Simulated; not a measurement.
**Run report: AlNH5ClO, molecular dynamics (part 1 of 5)**

System: AlNH5ClO.
Method: RHF/def2-SVP.

It belongs to a series of runs on one base structure; here: dynamics from the highest image of the converged band.

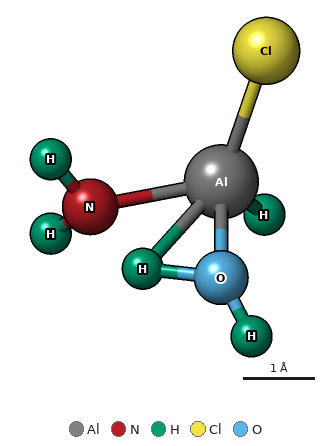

Figure 1. The structure as given in the input (ball-and-stick view, seen at a tilt). Sticks mark near contacts.

### The input
```yaml
crystal:
  periodic: [false, false, false]
  atoms:
    - { symbol: Al, position_ang: [0.058063, -0.250789, 0.121874] }
    - { symbol: "N", position_ang: [0.073496, -0.118594, 2.03221] }
    - { symbol: H, position_ang: [-0.752668, 0.182339, 2.521565] }
    - { symbol: H, position_ang: [0.87027, 0.288166, 2.493922] }
    - { symbol: Cl, position_ang: [1.831745, 0.508466, -0.783836] }
    - { symbol: H, position_ang: [-1.3186, -0.017413, -0.600816] }
    - { symbol: O, position_ang: [0.28778, -2.02361, 0.694077] }
    - { symbol: H, position_ang: [-0.119703, -2.85477, 0.506239] }
    - { symbol: H, position_ang: [0.173118, -1.456997, 1.679064] }
basis:
  gaussian: { orbitals: def2-SVP }
hamiltonian:
  xc: hf
md:
  timestep: 0.5
  n_steps: 200
  ensemble: nve
  temperature: 100.0
  initial_velocities: maxwell_boltzmann
  seed: 7948
```

Launch command:
```bash
dft run input.yaml --threads 1 --pin off --max-ram 2048MiB --backend cpu --events-out ev --progress --plain --runs-dir out
```

### What the program printed
```
Engine: dft, aarch64-unknown-linux-gnu
Functional definition: HF
  exchange = exact_x
  correlation = 0
916 factors; integrals over basis functions are off by at most 2.8e-4 eV
mean field evaluation 1: about -22676.0300 eV, gradient 3.8e1 eV
mean field evaluation 2: about -22676.0736 eV, gradient 3.8e1 eV
mean field evaluation 4: about -22679.0580 eV, gradient 2.6e0 eV
mean field evaluation 8: about -22679.0849 eV, gradient 1.5e-1 eV
mean field -22679.08500637 eV, -833.4410015480 hartree, gradient 6.7e-5 eV, S^2 0.000000; 0 other end points of the search recorded, 0 dependent functions left out
the calculation of the forces begins
reference -22679.08500637 eV, -833.4410015480 hartree; 25, 25 occupied and 64, 64 virtual orbitals, 916 factors
md step     0: t =     0.00 fs  T =   100.0 K  F+E_penalty+E_count = -22679.08500637 eV  E_kin = 0.090482 eV  conserved = -22678.99452437 eV  (35 SCF iters)
these checks for a lower state are left out or cut short: starts, cluster_reference, orbital_swaps, neighbouring_geometries, increment
916 factors; integrals over basis functions are off by at most 2.8e-4 eV
mean field evaluation 16: about -22679.0838 eV, gradient 1.6e-3 eV
mean field -22679.08382463 eV, -833.4409581201 hartree, gradient 1.8e-5 eV, S^2 0.000000; 0 other end points of the search recorded, 0 dependent functions left out
the calculation of the forces begins
reference -22679.08382463 eV, -833.4409581201 hartree; 25, 25 occupied and 64, 64 virtual orbitals, 916 factors
md step     1: t =     0.50 fs  T =    98.7 K  F+E_penalty+E_count = -22679.08382463 eV  E_kin = 0.089336 eV  conserved = -22678.99448815 eV  (26 SCF iters)
[... from here on the SCF iterations and repeated set-up lines of each step are left out, up to the last step ...]
md step     2: t =     1.00 fs  T =    95.2 K  F+E_penalty+E_count = -22679.08058706 eV  E_kin = 0.086176 eV  conserved = -22678.99441140 eV  (27 SCF iters)
md step     3: t =     1.50 fs  T =    90.8 K  F+E_penalty+E_count = -22679.07646782 eV  E_kin = 0.082139 eV  conserved = -22678.99432861 eV  (27 SCF iters)
md step     4: t =     2.00 fs  T =    86.7 K  F+E_penalty+E_count = -22679.07275111 eV  E_kin = 0.078479 eV  conserved = -22678.99427174 eV  (27 SCF iters)
md step     5: t =     2.50 fs  T =    84.1 K  F+E_penalty+E_count = -22679.07032643 eV  E_kin = 0.076067 eV  conserved = -22678.99425951 eV  (27 SCF iters)
md step     6: t =     3.00 fs  T =    83.0 K  F+E_penalty+E_count = -22679.06939104 eV  E_kin = 0.075099 eV  conserved = -22678.99429207 eV  (27 SCF iters)
md step     7: t =     3.50 fs  T =    83.0 K  F+E_penalty+E_count = -22679.06944285 eV  E_kin = 0.075090 eV  conserved = -22678.99435270 eV  (27 SCF iters)
md step     8: t =     4.00 fs  T =    83.0 K  F+E_penalty+E_count = -22679.06955237 eV  E_kin = 0.075141 eV  conserved = -22678.99441100 eV  (26 SCF iters)
md step     9: t =     4.50 fs  T =    82.2 K  F+E_penalty+E_count = -22679.06883319 eV  E_kin = 0.074397 eV  conserved = -22678.99443632 eV  (26 SCF iters)
md step    10: t =     5.00 fs  T =    80.1 K  F+E_penalty+E_count = -22679.06692741 eV  E_kin = 0.072517 eV  conserved = -22678.99441006 eV  (26 SCF iters)
md step    11: t =     5.50 fs  T =    77.3 K  F+E_penalty+E_count = -22679.06428172 eV  E_kin = 0.069942 eV  conserved = -22678.99434000 eV  (26 SCF iters)
md step    12: t =     6.00 fs  T =    74.9 K  F+E_penalty+E_count = -22679.06201315 eV  E_kin = 0.067751 eV  conserved = -22678.99426253 eV  (27 SCF iters)
md step    13: t =     6.50 fs  T =    74.2 K  F+E_penalty+E_count = -22679.06135174 eV  E_kin = 0.067128 eV  conserved = -22678.99422410 eV  (27 SCF iters)
md step    14: t =     7.00 fs  T =    75.9 K  F+E_penalty+E_count = -22679.06293229 eV  E_kin = 0.068679 eV  conserved = -22678.99425363 eV  (27 SCF iters)
md step    15: t =     7.50 fs  T =    79.6 K  F+E_penalty+E_count = -22679.06636277 eV  E_kin = 0.072021 eV  conserved = -22678.99434204 eV  (26 SCF iters)
md step    16: t =     8.00 fs  T =    83.9 K  F+E_penalty+E_count = -22679.07036670 eV  E_kin = 0.075920 eV  conserved = -22678.99444699 eV  (27 SCF iters)
md step    17: t =     8.50 fs  T =    87.2 K  F+E_penalty+E_count = -22679.07342483 eV  E_kin = 0.078906 eV  conserved = -22678.99451925 eV  (27 SCF iters)
md step    18: t =     9.00 fs  T =    88.4 K  F+E_penalty+E_count = -22679.07453014 eV  E_kin = 0.080002 eV  conserved = -22678.99452826 eV  (27 SCF iters)
md step    19: t =     9.50 fs  T =    87.5 K  F+E_penalty+E_count = -22679.07366024 eV  E_kin = 0.079187 eV  conserved = -22678.99447325 eV  (27 SCF iters)
md step    20: t =    10.00 fs  T =    85.6 K  F+E_penalty+E_count = -22679.07178810 eV  E_kin = 0.077409 eV  conserved = -22678.99437871 eV  (27 SCF iters)
md step    21: t =    10.50 fs  T =    84.2 K  F+E_penalty+E_count = -22679.07049128 eV  E_kin = 0.076208 eV  conserved = -22678.99428298 eV  (27 SCF iters)
md step    22: t =    11.00 fs  T =    85.2 K  F+E_penalty+E_count = -22679.07133835 eV  E_kin = 0.077113 eV  conserved = -22678.99422576 eV  (26 SCF iters)
md step    23: t =    11.50 fs  T =    89.5 K  F+E_penalty+E_count = -22679.07525895 eV  E_kin = 0.081023 eV  conserved = -22678.99423579 eV  (26 SCF iters)
md step    24: t =    12.00 fs  T =    97.0 K  F+E_penalty+E_count = -22679.08210725 eV  E_kin = 0.087790 eV  conserved = -22678.99431720 eV  (26 SCF iters)
md step    25: t =    12.50 fs  T =   106.3 K  F+E_penalty+E_count = -22679.09062030 eV  E_kin = 0.096178 eV  conserved = -22678.99444235 eV  (35 SCF iters)
md step    26: t =    13.00 fs  T =   115.3 K  F+E_penalty+E_count = -22679.09887040 eV  E_kin = 0.104312 eV  conserved = -22678.99455794 eV  (26 SCF iters)
md step    27: t =    13.50 fs  T =   122.1 K  F+E_penalty+E_count = -22679.10509973 eV  E_kin = 0.110492 eV  conserved = -22678.99460771 eV  (26 SCF iters)
md step    28: t =    14.00 fs  T =   126.0 K  F+E_penalty+E_count = -22679.10858438 eV  E_kin = 0.114023 eV  conserved = -22678.99456153 eV  (26 SCF iters)
md step    29: t =    14.50 fs  T =   127.8 K  F+E_penalty+E_count = -22679.11008260 eV  E_kin = 0.115647 eV  conserved = -22678.99443523 eV  (26 SCF iters)
md step    30: t =    15.00 fs  T =   129.6 K  F+E_penalty+E_count = -22679.11157875 eV  E_kin = 0.117293 eV  conserved = -22678.99428554 eV  (26 SCF iters)
md step    31: t =    15.50 fs  T =   134.0 K  F+E_penalty+E_count = -22679.11540803 eV  E_kin = 0.121228 eV  conserved = -22678.99418020 eV  (26 SCF iters)
md step    32: t =    16.00 fs  T =   142.6 K  F+E_penalty+E_count = -22679.12321555 eV  E_kin = 0.129054 eV  conserved = -22678.99416186 eV  (26 SCF iters)
md step    33: t =    16.50 fs  T =   155.9 K  F+E_penalty+E_count = -22679.13530007 eV  E_kin = 0.141072 eV  conserved = -22678.99422851 eV  (26 SCF iters)
md step    34: t =    17.00 fs  T =   172.7 K  F+E_penalty+E_count = -22679.15063267 eV  E_kin = 0.156289 eV  conserved = -22678.99434348 eV  (25 SCF iters)
md step    35: t =    17.50 fs  T =   191.2 K  F+E_penalty+E_count = -22679.16741846 eV  E_kin = 0.172959 eV  conserved = -22678.99445926 eV  (25 SCF iters)
md step    36: t =    18.00 fs  T =   209.2 K  F+E_penalty+E_count = -22679.18383882 eV  E_kin = 0.189300 eV  conserved = -22678.99453840 eV  (26 SCF iters)
md step    37: t =    18.50 fs  T =   225.6 K  F+E_penalty+E_count = -22679.19866263 eV  E_kin = 0.204104 eV  conserved = -22678.99455867 eV  (25 SCF iters)
md step    38: t =    19.00 fs  T =   239.9 K  F+E_penalty+E_count = -22679.21160637 eV  E_kin = 0.217091 eV  conserved = -22678.99451533 eV  (26 SCF iters)
md step    39: t =    19.50 fs  T =   253.1 K  F+E_penalty+E_count = -22679.22339851 eV  E_kin = 0.228973 eV  conserved = -22678.99442507 eV  (26 SCF iters)
md step    40: t =    20.00 fs  T =   266.5 K  F+E_penalty+E_count = -22679.23547966 eV  E_kin = 0.241147 eV  conserved = -22678.99433225 eV  (25 SCF iters)
md step    41: t =    20.50 fs  T =   281.8 K  F+E_penalty+E_count = -22679.24929165 eV  E_kin = 0.254995 eV  conserved = -22678.99429637 eV  (26 SCF iters)
md step    42: t =    21.00 fs  T =   299.5 K  F+E_penalty+E_count = -22679.26536319 eV  E_kin = 0.271004 eV  conserved = -22678.99435906 eV  (26 SCF iters)
md step    43: t =    21.50 fs  T =   318.5 K  F+E_penalty+E_count = -22679.28270489 eV  E_kin = 0.288198 eV  conserved = -22678.99450703 eV  (26 SCF iters)
md step    44: t =    22.00 fs  T =   336.4 K  F+E_penalty+E_count = -22679.29903483 eV  E_kin = 0.304365 eV  conserved = -22678.99466993 eV  (26 SCF iters)
md step    45: t =    22.50 fs  T =   350.4 K  F+E_penalty+E_count = -22679.31185481 eV  E_kin = 0.317094 eV  conserved = -22678.99476087 eV  (26 SCF iters)
md step    46: t =    23.00 fs  T =   359.2 K  F+E_penalty+E_count = -22679.31976716 eV  E_kin = 0.325035 eV  conserved = -22678.99473180 eV  (26 SCF iters)
md step    47: t =    23.50 fs  T =   363.2 K  F+E_penalty+E_count = -22679.32320858 eV  E_kin = 0.328607 eV  conserved = -22678.99460158 eV  (26 SCF iters)
md step    48: t =    24.00 fs  T =   364.4 K  F+E_penalty+E_count = -22679.32417115 eV  E_kin = 0.329730 eV  conserved = -22678.99444084 eV  (25 SCF iters)
md step    49: t =    24.50 fs  T =   365.6 K  F+E_penalty+E_count = -22679.32513455 eV  E_kin = 0.330808 eV  conserved = -22678.99432695 eV  (26 SCF iters)
md step    50: t =    25.00 fs  T =   368.7 K  F+E_penalty+E_count = -22679.32787975 eV  E_kin = 0.333578 eV  conserved = -22678.99430198 eV  (25 SCF iters)
md step    51: t =    25.50 fs  T =   374.1 K  F+E_penalty+E_count = -22679.33282126 eV  E_kin = 0.338461 eV  conserved = -22678.99435993 eV  (26 SCF iters)
md step    52: t =    26.00 fs  T =   380.9 K  F+E_penalty+E_count = -22679.33907770 eV  E_kin = 0.344616 eV  conserved = -22678.99446202 eV  (25 SCF iters)
md step    53: t =    26.50 fs  T =   387.4 K  F+E_penalty+E_count = -22679.34506465 eV  E_kin = 0.350503 eV  conserved = -22678.99456160 eV  (36 SCF iters)
md step    54: t =    27.00 fs  T =   391.9 K  F+E_penalty+E_count = -22679.34923762 eV  E_kin = 0.354618 eV  conserved = -22678.99461961 eV  (26 SCF iters)
md step    55: t =    27.50 fs  T =   393.6 K  F+E_penalty+E_count = -22679.35073212 eV  E_kin = 0.356123 eV  conserved = -22678.99460892 eV  (26 SCF iters)
md step    56: t =    28.00 fs  T =   392.6 K  F+E_penalty+E_count = -22679.34979208 eV  E_kin = 0.355270 eV  conserved = -22678.99452176 eV  (26 SCF iters)
md step    57: t =    28.50 fs  T =   390.6 K  F+E_penalty+E_count = -22679.34785326 eV  E_kin = 0.353468 eV  conserved = -22678.99438566 eV  (26 SCF iters)
md step    58: t =    29.00 fs  T =   389.9 K  F+E_penalty+E_count = -22679.34706587 eV  E_kin = 0.352796 eV  conserved = -22678.99426960 eV  (26 SCF iters)
md step    59: t =    29.50 fs  T =   392.3 K  F+E_penalty+E_count = -22679.34920761 eV  E_kin = 0.354951 eV  conserved = -22678.99425625 eV  (26 SCF iters)
md step    60: t =    30.00 fs  T =   397.9 K  F+E_penalty+E_count = -22679.35444828 eV  E_kin = 0.360067 eV  conserved = -22678.99438164 eV  (25 SCF iters)
md step    61: t =    30.50 fs  T =   404.8 K  F+E_penalty+E_count = -22679.36085502 eV  E_kin = 0.366263 eV  conserved = -22678.99459217 eV  (26 SCF iters)
md step    62: t =    31.00 fs  T =   409.4 K  F+E_penalty+E_count = -22679.36523279 eV  E_kin = 0.370463 eV  conserved = -22678.99477028 eV  (26 SCF iters)
md step    63: t =    31.50 fs  T =   409.0 K  F+E_penalty+E_count = -22679.36490549 eV  E_kin = 0.370092 eV  conserved = -22678.99481315 eV  (25 SCF iters)
md step    64: t =    32.00 fs  T =   402.9 K  F+E_penalty+E_count = -22679.35926950 eV  E_kin = 0.364570 eV  conserved = -22678.99469991 eV  (26 SCF iters)
md step    65: t =    32.50 fs  T =   393.0 K  F+E_penalty+E_count = -22679.35011601 eV  E_kin = 0.355618 eV  conserved = -22678.99449792 eV  (25 SCF iters)
md step    66: t =    33.00 fs  T =   382.7 K  F+E_penalty+E_count = -22679.34060845 eV  E_kin = 0.346294 eV  conserved = -22678.99431462 eV  (25 SCF iters)
md step    67: t =    33.50 fs  T =   375.1 K  F+E_penalty+E_count = -22679.33363432 eV  E_kin = 0.339401 eV  conserved = -22678.99423365 eV  (26 SCF iters)
md step    68: t =    34.00 fs  T =   371.6 K  F+E_penalty+E_count = -22679.33049815 eV  E_kin = 0.336221 eV  conserved = -22678.99427692 eV  (26 SCF iters)
md step    69: t =    34.50 fs  T =   371.5 K  F+E_penalty+E_count = -22679.33055602 eV  E_kin = 0.336150 eV  conserved = -22678.99440615 eV  (26 SCF iters)
md step    70: t =    35.00 fs  T =   372.7 K  F+E_penalty+E_count = -22679.33179702 eV  E_kin = 0.337248 eV  conserved = -22678.99454918 eV  (25 SCF iters)
md step    71: t =    35.50 fs  T =   372.8 K  F+E_penalty+E_count = -22679.33197649 eV  E_kin = 0.337346 eV  conserved = -22678.99463063 eV  (25 SCF iters)
md step    72: t =    36.00 fs  T =   370.5 K  F+E_penalty+E_count = -22679.32981987 eV  E_kin = 0.335223 eV  conserved = -22678.99459642 eV  (24 SCF iters)
md step    73: t =    36.50 fs  T =   366.3 K  F+E_penalty+E_count = -22679.32586631 eV  E_kin = 0.331425 eV  conserved = -22678.99444111 eV  (26 SCF iters)
md step    74: t =    37.00 fs  T =   362.8 K  F+E_penalty+E_count = -22679.32251969 eV  E_kin = 0.328290 eV  conserved = -22678.99422920 eV  (26 SCF iters)
md step    75: t =    37.50 fs  T =   363.5 K  F+E_penalty+E_count = -22679.32301758 eV  E_kin = 0.328938 eV  conserved = -22678.99407988 eV  (25 SCF iters)
md step    76: t =    38.00 fs  T =   370.8 K  F+E_penalty+E_count = -22679.32960309 eV  E_kin = 0.335505 eV  conserved = -22678.99409761 eV  (26 SCF iters)
md step    77: t =    38.50 fs  T =   384.2 K  F+E_penalty+E_count = -22679.34196298 eV  E_kin = 0.347672 eV  conserved = -22678.99429063 eV  (26 SCF iters)
md step    78: t =    39.00 fs  T =   400.7 K  F+E_penalty+E_count = -22679.35712679 eV  E_kin = 0.362573 eV  conserved = -22678.99455409 eV  (25 SCF iters)
md step    79: t =    39.50 fs  T =   415.9 K  F+E_penalty+E_count = -22679.37104898 eV  E_kin = 0.376306 eV  conserved = -22678.99474328 eV  (26 SCF iters)
md step    80: t =    40.00 fs  T =   426.6 K  F+E_penalty+E_count = -22679.38080812 eV  E_kin = 0.386040 eV  conserved = -22678.99476810 eV  (26 SCF iters)
md step    81: t =    40.50 fs  T =   432.5 K  F+E_penalty+E_count = -22679.38599930 eV  E_kin = 0.391360 eV  conserved = -22678.99463910 eV  (25 SCF iters)
md step    82: t =    41.00 fs  T =   435.6 K  F+E_penalty+E_count = -22679.38859882 eV  E_kin = 0.394151 eV  conserved = -22678.99444746 eV  (36 SCF iters)
md step    83: t =    41.50 fs  T =   439.1 K  F+E_penalty+E_count = -22679.39157449 eV  E_kin = 0.397267 eV  conserved = -22678.99430720 eV  (26 SCF iters)
md step    84: t =    42.00 fs  T =   445.2 K  F+E_penalty+E_count = -22679.39711830 eV  E_kin = 0.402823 eV  conserved = -22678.99429561 eV  (26 SCF iters)
md step    85: t =    42.50 fs  T =   454.3 K  F+E_penalty+E_count = -22679.40543511 eV  E_kin = 0.411017 eV  conserved = -22678.99441802 eV  (26 SCF iters)
md step    86: t =    43.00 fs  T =   464.2 K  F+E_penalty+E_count = -22679.41464682 eV  E_kin = 0.420037 eV  conserved = -22678.99460980 eV  (26 SCF iters)
md step    87: t =    43.50 fs  T =   471.9 K  F+E_penalty+E_count = -22679.42179189 eV  E_kin = 0.427022 eV  conserved = -22678.99476951 eV  (25 SCF iters)
md step    88: t =    44.00 fs  T =   474.8 K  F+E_penalty+E_count = -22679.42440534 eV  E_kin = 0.429599 eV  conserved = -22678.99480621 eV  (26 SCF iters)
md step    89: t =    44.50 fs  T =   472.2 K  F+E_penalty+E_count = -22679.42192881 eV  E_kin = 0.427243 eV  conserved = -22678.99468549 eV  (26 SCF iters)
md step    90: t =    45.00 fs  T =   466.1 K  F+E_penalty+E_count = -22679.41621927 eV  E_kin = 0.421760 eV  conserved = -22678.99445933 eV  (25 SCF iters)
md step    91: t =    45.50 fs  T =   460.3 K  F+E_penalty+E_count = -22679.41072239 eV  E_kin = 0.416471 eV  conserved = -22678.99425177 eV  (26 SCF iters)
md step    92: t =    46.00 fs  T =   458.0 K  F+E_penalty+E_count = -22679.40857331 eV  E_kin = 0.414386 eV  conserved = -22678.99418704 eV  (26 SCF iters)
md step    93: t =    46.50 fs  T =   460.2 K  F+E_penalty+E_count = -22679.41073069 eV  E_kin = 0.416430 eV  conserved = -22678.99430102 eV  (26 SCF iters)
md step    94: t =    47.00 fs  T =   465.2 K  F+E_penalty+E_count = -22679.41544672 eV  E_kin = 0.420931 eV  conserved = -22678.99451577 eV  (26 SCF iters)
md step    95: t =    47.50 fs  T =   469.4 K  F+E_penalty+E_count = -22679.41944312 eV  E_kin = 0.424742 eV  conserved = -22678.99470090 eV  (25 SCF iters)
md step    96: t =    48.00 fs  T =   469.8 K  F+E_penalty+E_count = -22679.41988884 eV  E_kin = 0.425127 eV  conserved = -22678.99476189 eV  (26 SCF iters)
md step    97: t =    48.50 fs  T =   465.5 K  F+E_penalty+E_count = -22679.41586785 eV  E_kin = 0.421185 eV  conserved = -22678.99468291 eV  (26 SCF iters)
md step    98: t =    49.00 fs  T =   457.7 K  F+E_penalty+E_count = -22679.40864765 eV  E_kin = 0.414131 eV  conserved = -22678.99451654 eV  (25 SCF iters)
md step    99: t =    49.50 fs  T =   449.3 K  F+E_penalty+E_count = -22679.40086249 eV  E_kin = 0.406512 eV  conserved = -22678.99435023 eV  (26 SCF iters)
md step   100: t =    50.00 fs  T =   443.0 K  F+E_penalty+E_count = -22679.39513244 eV  E_kin = 0.400864 eV  conserved = -22678.99426838 eV  (26 SCF iters)
md step   101: t =    50.50 fs  T =   440.3 K  F+E_penalty+E_count = -22679.39273144 eV  E_kin = 0.398415 eV  conserved = -22678.99431661 eV  (26 SCF iters)
md step   102: t =    51.00 fs  T =   440.3 K  F+E_penalty+E_count = -22679.39288088 eV  E_kin = 0.398405 eV  conserved = -22678.99447630 eV  (25 SCF iters)
md step   103: t =    51.50 fs  T =   440.3 K  F+E_penalty+E_count = -22679.39305230 eV  E_kin = 0.398385 eV  conserved = -22678.99466725 eV  (26 SCF iters)
md step   104: t =    52.00 fs  T =   437.0 K  F+E_penalty+E_count = -22679.39022267 eV  E_kin = 0.395438 eV  conserved = -22678.99478447 eV  (26 SCF iters)
md step   105: t =    52.50 fs  T =   428.5 K  F+E_penalty+E_count = -22679.38249831 eV  E_kin = 0.387742 eV  conserved = -22678.99475629 eV  (26 SCF iters)
md step   106: t =    53.00 fs  T =   415.1 K  F+E_penalty+E_count = -22679.37021419 eV  E_kin = 0.375622 eV  conserved = -22678.99459192 eV  (33 SCF iters)
md step   107: t =    53.50 fs  T =   399.4 K  F+E_penalty+E_count = -22679.35579477 eV  E_kin = 0.361411 eV  conserved = -22678.99438397 eV  (34 SCF iters)
md step   108: t =    54.00 fs  T =   384.7 K  F+E_penalty+E_count = -22679.34236783 eV  E_kin = 0.348119 eV  conserved = -22678.99424904 eV  (35 SCF iters)
md step   109: t =    54.50 fs  T =   373.3 K  F+E_penalty+E_count = -22679.33200995 eV  E_kin = 0.337763 eV  conserved = -22678.99424741 eV  (40 SCF iters)
md step   110: t =    55.00 fs  T =   365.2 K  F+E_penalty+E_count = -22679.32481660 eV  E_kin = 0.330469 eV  conserved = -22678.99434805 eV  (34 SCF iters)
md step   111: t =    55.50 fs  T =   359.0 K  F+E_penalty+E_count = -22679.31932789 eV  E_kin = 0.324864 eV  conserved = -22678.99446394 eV  (33 SCF iters)
md step   112: t =    56.00 fs  T =   352.9 K  F+E_penalty+E_count = -22679.31380023 eV  E_kin = 0.319276 eV  conserved = -22678.99452467 eV  (33 SCF iters)
md step   113: t =    56.50 fs  T =   345.7 K  F+E_penalty+E_count = -22679.30733525 eV  E_kin = 0.312834 eV  conserved = -22678.99450165 eV  (34 SCF iters)
md step   114: t =    57.00 fs  T =   338.1 K  F+E_penalty+E_count = -22679.30032783 eV  E_kin = 0.305915 eV  conserved = -22678.99441267 eV  (34 SCF iters)
```

Timing: the run behind this (9 atoms in its input) took 3.6 min of wall time on one thread of Arm Neoverse V2, with a peak memory of 0.15 GiB. The host was shared, and the program was a development build.
